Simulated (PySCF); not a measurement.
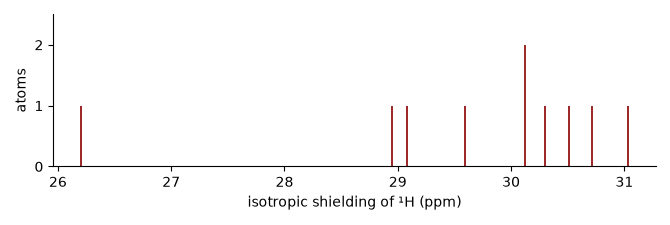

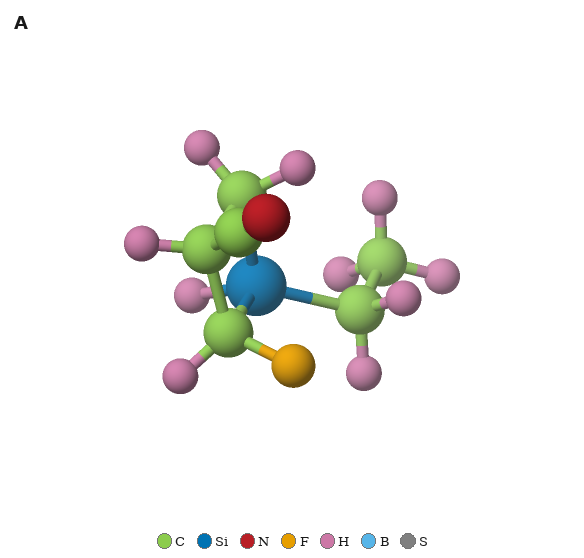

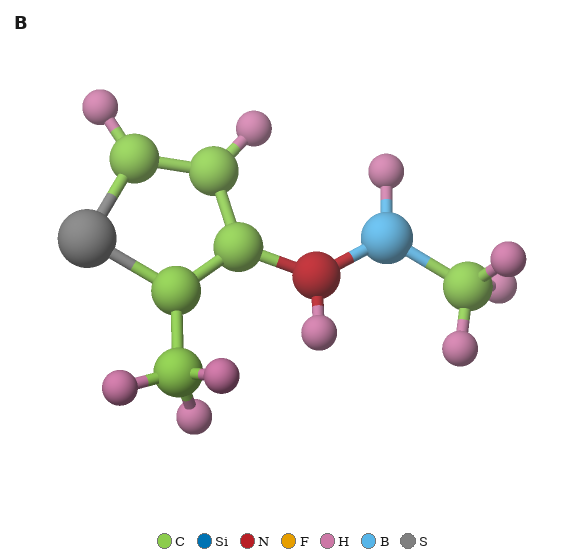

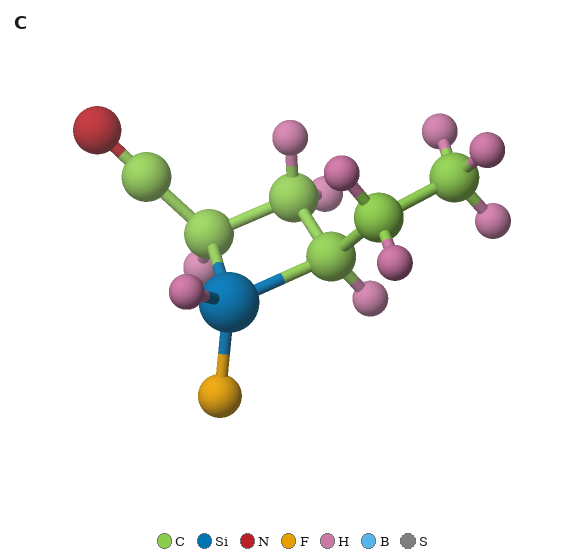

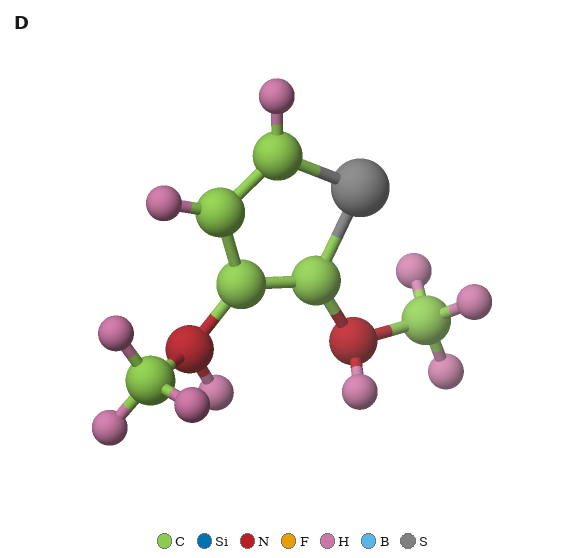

The sticks are computed shieldings of one of the molecules, for one fixed geometry (GFN2-xTB) with near-equal lines merged to their mean. Low shielding means a high chemical shift. Method: GIAO PBE0/pcSseg-1 NMR shielding, non-relativistic, gas phase (PySCF 2.14.0).

### Which molecule gives this pattern?

C, `CC[C@@H]1C[C@H](C#N)[Si@H]1F`. Its 10 H atoms give lines at 26.20, 28.95, 29.08, 29.59, 30.13 (2 atoms), 30.30, 30.52, 30.71, 31.03 ppm.

The geometry is semi-empirical. Around B, Si such bond lengths and angles can be off by a tenth of an ångström or more and by several degrees, and values that hang on the shape move with them.

Time and hardware: 4 timed runs behind this (PBE0/pcSseg-1 NMR shielding; inputs of 19 atoms) needed 32 to 39 s of wall time each, on one thread of Arm Neoverse V1 or Arm Neoverse V2. The hosts were shared with other jobs, which can slow a run.
